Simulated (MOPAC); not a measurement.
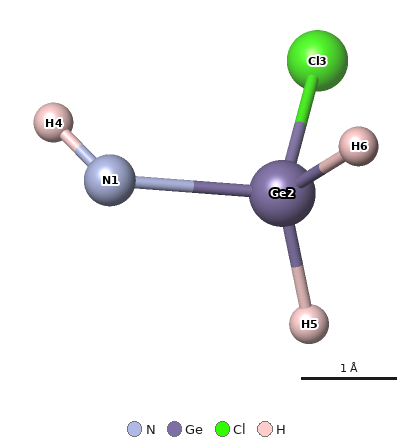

The structure as given in the input (ball-and-stick view, seen at a tilt; atoms are numbered from 1 in the order of the input). Sticks mark near contacts. Bond lengths as drawn: Cl–Ge 2.25 Å, Ge–H 1.48 Å, Ge–N 1.87 Å and H–N 0.99 Å.

**GeNH3Cl (charge +1): geometry relaxation (part 1 of 2)**

The run: geometry relaxation of GeNH3Cl, charge +1. Method and program: MNDO, closed shell (MOPAC 23.2.5).

The geometry was optimised with MNDO.

Log:
```
MOPAC v23.2.5
MNDO CALCULATION RESULTS

 *  MNDO       - The MNDO Hamiltonian to be used
 *
 *
 *
 *                 CHARGE ON SYSTEM = +1
 *
 *
 *
 *  THREADS=1  - MULTI-THREADING NOT USED
 *  CYCLES=    - DO A MAXIMUM OF 300 STEPS
 *  GNORM      - EXIT WHEN GRADIENT NORM DROPS BELOW 0.050
 *  AUX        - OUTPUT AUXILIARY INFORMATION
 *  DISP       - PRINT DISPERSION AND HYDROGEN BOND ENERGIES
CHARGE=1 CYCLES=300 GNORM=0.05 DISP MNDO AUX(PRECISION=9) THREADS=1
 optimise of ClGeH3N

   ATOM   CHEMICAL          X               Y               Z
  NUMBER   SYMBOL      (ANGSTROMS)     (ANGSTROMS)     (ANGSTROMS)

     1       N         -0.57473800  *  -1.33533200  *  -0.27726000  *
     2      Ge          0.47167800  *   0.15779700  *   0.13345400  *
     3      Cl         -0.85380200  *   1.96318500  *  -0.10044600  *
     4       H         -1.52360500  *  -1.23430500  *  -0.53270200  *
     5       H          1.55861400  *   0.27847500  *  -0.86950700  *
     6       H          0.87375900  *   0.09013400  *   1.56021800  *

          CARTESIAN COORDINATES

    NO.       ATOM           X           Y           Z

     1         N         -0.5747     -1.3353     -0.2773
     2        Ge          0.4717      0.1578      0.1335
     3        Cl         -0.8538      1.9632     -0.1004
     4         H         -1.5236     -1.2343     -0.5327
     5         H          1.5586      0.2785     -0.8695
     6         H          0.8738      0.0901      1.5602

           Empirical Formula: H3 N Ge Cl  =     6 atoms

      MOLECULAR POINT GROUP   :   Cs

      RHF CALCULATION, NO. OF DOUBLY OCCUPIED LEVELS = 9

          Geometry optimization using EF

          DIAGONAL MATRIX USED AS START HESSIAN
```

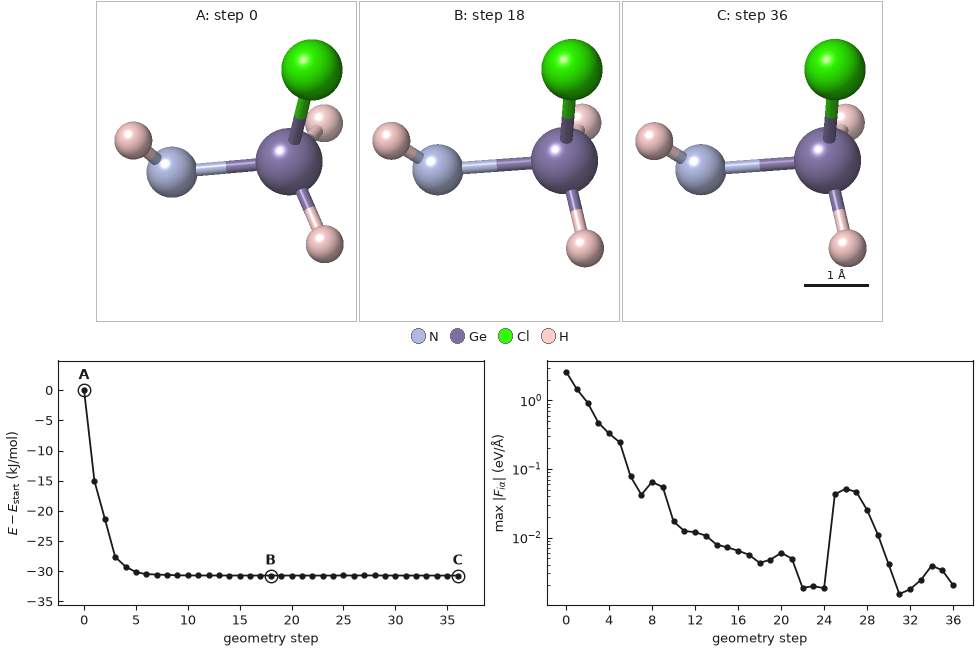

Frames of the relaxation (ball-and-stick view, seen at a tilt) above the curves, on which the letters mark them (steps are counted from 0).

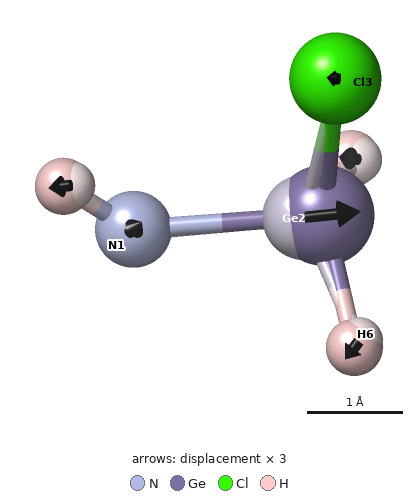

Start (faint) and end (solid) with the displacements as black arrows, magnified 3 times (ball-and-stick view, seen at a tilt). The two geometries are laid on each other by the best rigid fit. Ge2 moves most after the best rigid fit: 0.20 Å. By element the largest moves are Ge 0.20 Å, H 0.09 Å, N 0.08 Å, Cl 0.05 Å. Among the contacts that change: N1–Ge2 1.869 → 2.016 Å, Ge2–Cl3 2.252 → 2.205 Å, N1–H4 0.988 → 0.999 Å. Among the angles that change: Ge2–N1–H4 120.9° → 131.7°, N1–Ge2–H5 109.1° → 99.1°, N1–Ge2–H6 109.1° → 99.6°. Over 36 geometry steps the energy falls by 30.7 kJ/mol. Largest force component: 2.6 eV/Å at the start, 0.002 eV/Å at the end. (Atoms are counted from 1 in the order of the input.)

```
 CYCLE:     1 TIME:   0.000 TIME LEFT:  2.00D  GRAD.:    75.265 HEAT:  278.1294
 CYCLE:     2 TIME:   0.000 TIME LEFT:  2.00D  GRAD.:    48.779 HEAT:  274.5307
 CYCLE:     3 TIME:   0.000 TIME LEFT:  2.00D  GRAD.:    36.673 HEAT:  273.0392
 CYCLE:     4 TIME:   0.000 TIME LEFT:  2.00D  GRAD.:    17.867 HEAT:  271.5251
 CYCLE:     5 TIME:   0.000 TIME LEFT:  2.00D  GRAD.:    15.481 HEAT:  271.1448
 CYCLE:     6 TIME:   0.008 TIME LEFT:  2.00D  GRAD.:    10.090 HEAT:  270.9265
 CYCLE:     7 TIME:   0.000 TIME LEFT:  2.00D  GRAD.:     3.414 HEAT:  270.8446
 CYCLE:     8 TIME:   0.000 TIME LEFT:  2.00D  GRAD.:     2.469 HEAT:  270.8300
 CYCLE:     9 TIME:   0.000 TIME LEFT:  2.00D  GRAD.:     2.542 HEAT:  270.8128
 CYCLE:    10 TIME:   0.000 TIME LEFT:  2.00D  GRAD.:     2.152 HEAT:  270.8003
 CYCLE:    11 TIME:   0.000 TIME LEFT:  2.00D  GRAD.:     0.938 HEAT:  270.7937
 CYCLE:    12 TIME:   0.000 TIME LEFT:  2.00D  GRAD.:     0.568 HEAT:  270.7927
 CYCLE:    13 TIME:   0.000 TIME LEFT:  2.00D  GRAD.:     0.440 HEAT:  270.7923
 CYCLE:    14 TIME:   0.008 TIME LEFT:  2.00D  GRAD.:     0.440 HEAT:  270.7919
 CYCLE:    15 TIME:   0.000 TIME LEFT:  2.00D  GRAD.:     0.457 HEAT:  270.7914
 CYCLE:    16 TIME:   0.000 TIME LEFT:  2.00D  GRAD.:     0.370 HEAT:  270.7910
 CYCLE:    17 TIME:   0.000 TIME LEFT:  2.00D  GRAD.:     0.256 HEAT:  270.7907
 CYCLE:    18 TIME:   0.000 TIME LEFT:  2.00D  GRAD.:     0.196 HEAT:  270.7906
 CYCLE:    19 TIME:   0.000 TIME LEFT:  2.00D  GRAD.:     0.191 HEAT:  270.7905
 CYCLE:    20 TIME:   0.000 TIME LEFT:  2.00D  GRAD.:     0.230 HEAT:  270.7903
 CYCLE:    21 TIME:   0.000 TIME LEFT:  2.00D  GRAD.:     0.255 HEAT:  270.7901
 CYCLE:    22 TIME:   0.008 TIME LEFT:  2.00D  GRAD.:     0.207 HEAT:  270.7898
 CYCLE:    23 TIME:   0.000 TIME LEFT:  2.00D  GRAD.:     0.067 HEAT:  270.7896
 CYCLE:    24 TIME:   0.000 TIME LEFT:  2.00D  GRAD.:     0.086 HEAT:  270.7895
 CYCLE:    25 TIME:   0.000 TIME LEFT:  2.00D  GRAD.:     0.100 HEAT:  270.7895
 CYCLE:    26 TIME:   0.000 TIME LEFT:  2.00D  GRAD.:     1.821 HEAT:  270.7929
 CYCLE:    27 TIME:   0.000 TIME LEFT:  2.00D  GRAD.:     1.722 HEAT:  270.7910
 CYCLE:    28 TIME:   0.070 TIME LEFT:  2.00D  GRAD.:     1.979 HEAT:  270.7956
 CYCLE:    29 TIME:   0.000 TIME LEFT:  2.00D  GRAD.:     0.908 HEAT:  270.7924
 CYCLE:    30 TIME:   0.000 TIME LEFT:  2.00D  GRAD.:     0.460 HEAT:  270.7905
 CYCLE:    31 TIME:   0.008 TIME LEFT:  2.00D  GRAD.:     0.197 HEAT:  270.7901
 CYCLE:    32 TIME:   0.000 TIME LEFT:  2.00D  GRAD.:     0.070 HEAT:  270.7900
 CYCLE:    33 TIME:   0.000 TIME LEFT:  2.00D  GRAD.:     0.077 HEAT:  270.7898
 CYCLE:    34 TIME:   0.000 TIME LEFT:  2.00D  GRAD.:     0.094 HEAT:  270.7897
 CYCLE:    35 TIME:   0.000 TIME LEFT:  2.00D  GRAD.:     0.123 HEAT:  270.7896
 CYCLE:    36 TIME:   0.000 TIME LEFT:  2.00D  GRAD.:     0.122 HEAT:  270.7895
 CYCLE:    37 TIME:   0.008 TIME LEFT:  2.00D  GRAD.:     0.087 HEAT:  270.7895

 HEAT OF FORMATION IS ESSENTIALLY STATIONARY

 -------------------------------------------------------------------------------
 CHARGE=1 CYCLES=300 GNORM=0.05 DISP MNDO AUX(PRECISION=9) THREADS=1
 optimise of ClGeH3N

     GEOMETRY OPTIMISED USING EIGENVECTOR FOLLOWING (EF).
     SCF FIELD WAS ACHIEVED

                              MNDO CALCULATION

          FINAL HEAT OF FORMATION =        270.78944 KCAL/MOL =    1132.98303 KJ/MOL

          TOTAL ENERGY            =     -15513.41913 KCAL/MOL = ELECTRONIC ENERGY + CORE-CORE REPULSION
          ENERGY OF ATOMS         =      15784.20858 KCAL/MOL
                              SUM =        270.78944 KCAL/MOL
          DISPERSION ENERGY       =          0.00000 KCAL/MOL
                              SUM =        270.78944 KCAL/MOL = FINAL HEAT OF FORMATION

          TOTAL ENERGY            =       -672.72552 EV
          ELECTRONIC ENERGY       =      -1399.10530 EV
          CORE-CORE REPULSION     =        726.37977 EV
          COSMO AREA              =        111.24 SQUARE ANGSTROMS
          COSMO VOLUME            =         99.53 CUBIC ANGSTROMS

          GRADIENT NORM           =          0.08737          =       0.03567 PER ATOM
          IONIZATION POTENTIAL    =         17.298416 EV
          HOMO LUMO ENERGIES (EV) =        -17.298 -9.845
          NO. OF FILLED LEVELS    =          9
          MOLECULAR WEIGHT        =        125.0734         POINT GROUP:  Cs

          MOLECULAR DIMENSIONS (Angstroms)

            Atom       Atom       Distance
            H     6    H     4     3.50115
           Cl     3    H     5     3.06592
           Cl     3    H     4     2.04845

          SCF CALCULATIONS        =         41

          WALL-CLOCK TIME         =      0.117 SECONDS
          COMPUTATION TIME        =      0.051 SECONDS

   ATOM   CHEMICAL          X               Y               Z
  NUMBER   SYMBOL      (ANGSTROMS)     (ANGSTROMS)     (ANGSTROMS)

     1       N         -0.66003526  *  -1.30409378  *  -0.29570346  *
     2      Ge          0.54979792  *   0.24217360  *   0.16251838  *
     3      Cl         -0.88295427  *   1.89564134  *  -0.11245050  *
     4       H         -1.61495892  *  -1.33615725  *  -0.58820542  *
     5       H          1.52614709  *   0.11240091  *  -0.94228089  *
     6       H          0.82548757  *  -0.07386298  *   1.58179141  *

                             CARTESIAN COORDINATES

   1    N       -0.660035263    -1.304093778    -0.295703462
   2   Ge        0.549797918     0.242173602     0.162518384
   3   Cl       -0.882954270     1.895641344    -0.112450498
   4    H       -1.614958923    -1.336157251    -0.588205416
   5    H        1.526147088     0.112400905    -0.942280889
   6    H        0.825487567    -0.073862981     1.581791408

           Empirical Formula: H3 N Ge Cl  =     6 atoms

      MOLECULAR POINT GROUP   :   Cs

                  EIGENVALUES
 -37.98684 -29.50960 -24.51045 -21.41806 -19.70606 -19.14531 -18.79641 -17.54259
 -17.29842  -9.84474  -6.09542  -5.74593  -4.55485  -3.81883  -2.39642

              NET ATOMIC CHARGES AND DIPOLE CONTRIBUTIONS

  ATOM NO.   TYPE          CHARGE      No. of ELECS.   s-Pop       p-Pop
    1          N           0.041875        4.9581     1.81036     3.14777
    2         Ge           1.678225        2.3218     0.92705     1.39473
    3         Cl          -0.425584        7.4256     1.98805     5.43753
    4          H           0.208892        0.7911     0.79111
    5          H          -0.251917        1.2519     1.25192
    6          H          -0.251491        1.2515     1.25149
 DIPOLE           X         Y         Z       TOTAL
 POINT-CHG.     1.636    -6.077    -0.023     6.293
 HYBRID        -0.999     0.123    -0.295     1.049
 SUM            0.637    -5.954    -0.318     5.997

          ATOMIC ORBITAL ELECTRON POPULATIONS

     Atom    s        px        py        pz
    1  N   1.81036   1.17313   1.82508   0.14956
    2 Ge   0.92705   0.44500   0.35408   0.59565
    3 Cl   1.98805   1.75701   1.70091   1.97961
    4  H   0.79111
    5  H   1.25192
    6  H   1.25149

 *                    *
 * JOB ENDED NORMALLY *
 *                    *

 TOTAL JOB TIME:             0.12 SECONDS

 == MOPAC DONE ==
```

Trajectory as extended XYZ (Å, eV, eV/Å), 37 frames, from step=0 to step=36:
```
6
Properties=species:S:1:pos:R:3:forces:R:3 step=0 energy=12.06083
N    -0.5747   -1.3353   -0.2773   -0.4343  -0.7690  -0.1786
Ge    0.4717    0.1578    0.1335    0.9963   2.6329   0.4792
Cl   -0.8538    1.9632   -0.1004    0.1758  -0.7014  -0.0038
H    -1.5236   -1.2343   -0.5327   -0.7168  -0.3996  -0.2331
H     1.5586    0.2785   -0.8695    0.0615  -0.3611  -0.2880
H     0.8738    0.0901    1.5602   -0.0824  -0.4019   0.2244
6
Properties=species:S:1:pos:R:3:forces:R:3 step=1 energy=11.90478
N    -0.6100   -1.3793   -0.2913    0.5519   0.2355   0.1853
Ge    0.4765    0.2112    0.1438    1.4656   0.3334   0.1936
Cl   -0.8339    1.9270   -0.0986   -0.5130   0.2575  -0.1131
H    -1.5469   -1.2498   -0.5527   -0.9654  -0.3174  -0.3008
H     1.5571    0.2474   -0.9141   -0.3560  -0.2589   0.1349
H     0.8711    0.0618    1.5787   -0.1832  -0.2501  -0.0998
6
Properties=species:S:1:pos:R:3:forces:R:3 step=2 energy=11.84010
N    -0.6227   -1.3844   -0.2842   -0.6999   0.5026  -0.3307
Ge    0.4954    0.2226    0.1482    0.9313   0.1563   0.1191
Cl   -0.8439    1.9263   -0.0996   -0.3878   0.1450  -0.0918
H    -1.5822   -1.2691   -0.5972    0.4879  -0.3974   0.2167
H     1.5455    0.2199   -0.9176   -0.2224  -0.2088   0.0266
H     0.8638    0.0357    1.5691   -0.1091  -0.1976   0.0602
6
Properties=species:S:1:pos:R:3:forces:R:3 step=3 energy=11.77444
N    -0.6640   -1.3710   -0.2979    0.1646   0.4751   0.0214
Ge    0.5404    0.2369    0.1631   -0.2313   0.1569  -0.2109
Cl   -0.8715    1.9215   -0.1083    0.0348  -0.2228   0.0041
H    -1.6125   -1.3186   -0.6081   -0.0418  -0.1316   0.0129
H     1.5234    0.1705   -0.9269    0.0560  -0.1217  -0.1340
H     0.8525   -0.0089    1.5654    0.0177  -0.1559   0.3064
6
Properties=species:S:1:pos:R:3:forces:R:3 step=4 energy=11.75795
N    -0.6721   -1.3451   -0.2981   -0.0502   0.3247  -0.0661
Ge    0.5504    0.2432    0.1626   -0.1885  -0.0779   0.3295
Cl   -0.8769    1.9079   -0.1102    0.0287  -0.1275   0.0009
H    -1.6254   -1.3409   -0.6164    0.2264  -0.0368   0.1120
H     1.5180    0.1472   -0.9410    0.0555  -0.0763  -0.0856
H     0.8484   -0.0326    1.6038   -0.0718  -0.0062  -0.2908
6
Properties=species:S:1:pos:R:3:forces:R:3 step=5 energy=11.74849
N    -0.6718   -1.3192   -0.3010   -0.1149   0.1270   0.0010
Ge    0.5513    0.2443    0.1692    0.0384  -0.0911  -0.2153
Cl   -0.8776    1.8953   -0.1131   -0.0463   0.0120   0.0068
H    -1.6274   -1.3507   -0.6100    0.2443   0.0262   0.0684
H     1.5173    0.1352   -0.9613   -0.1087  -0.0333   0.1539
H     0.8466   -0.0418    1.5898   -0.0128  -0.0408  -0.0147
6
Properties=species:S:1:pos:R:3:forces:R:3 step=6 energy=11.74493
N    -0.6691   -1.3070   -0.2997    0.0261   0.0150   0.0378
Ge    0.5496    0.2419    0.1663    0.0079  -0.0109  -0.0348
Cl   -0.8778    1.8914   -0.1128   -0.0781   0.0644  -0.0054
H    -1.6209   -1.3494   -0.6030    0.0374   0.0278   0.0014
H     1.5167    0.1338   -0.9458    0.0188  -0.0466  -0.0167
H     0.8459   -0.0434    1.5857   -0.0121  -0.0497   0.0176
6
Properties=species:S:1:pos:R:3:forces:R:3 step=7 energy=11.74430
N    -0.6685   -1.3036   -0.2989    0.0317  -0.0098   0.0251
Ge    0.5506    0.2409    0.1662   -0.0207   0.0313  -0.0134
Cl   -0.8798    1.8920   -0.1133   -0.0402   0.0290   0.0018
H    -1.6195   -1.3494   -0.6030    0.0225   0.0316   0.0057
H     1.5169    0.1299   -0.9466    0.0195  -0.0422  -0.0146
H     0.8450   -0.0476    1.5870   -0.0129  -0.0399  -0.0047
6
Properties=species:S:1:pos:R:3:forces:R:3 step=8 energy=11.74355
N    -0.6664   -1.3004   -0.2976    0.0481  -0.0315   0.0190
Ge    0.5512    0.2402    0.1658   -0.0316   0.0648  -0.0035
Cl   -0.8824    1.8933   -0.1136    0.0025  -0.0093   0.0091
H    -1.6163   -1.3467   -0.6023   -0.0144   0.0283  -0.0011
H     1.5180    0.1219   -0.9474    0.0088  -0.0290  -0.0022
H     0.8434   -0.0559    1.5870   -0.0135  -0.0232  -0.0213
6
Properties=species:S:1:pos:R:3:forces:R:3 step=9 energy=11.74301
N    -0.6639   -1.3000   -0.2959    0.0369  -0.0320   0.0017
Ge    0.5508    0.2406    0.1652   -0.0246   0.0545   0.0023
Cl   -0.8838    1.8947   -0.1136    0.0208  -0.0234   0.0107
H    -1.6134   -1.3425   -0.6023   -0.0200   0.0202   0.0034
H     1.5192    0.1134   -0.9469   -0.0001  -0.0132   0.0027
H     0.8415   -0.0646    1.5851   -0.0130  -0.0062  -0.0207
6
Properties=species:S:1:pos:R:3:forces:R:3 step=10 energy=11.74273
N    -0.6604   -1.3034   -0.2943    0.0157  -0.0027  -0.0103
Ge    0.5491    0.2420    0.1642    0.0107   0.0038  -0.0015
Cl   -0.8839    1.8964   -0.1131    0.0135  -0.0150   0.0062
H    -1.6104   -1.3353   -0.6011   -0.0171  -0.0001   0.0060
H     1.5207    0.1049   -0.9447   -0.0098   0.0054   0.0028
H     0.8392   -0.0727    1.5813   -0.0129   0.0087  -0.0032
```
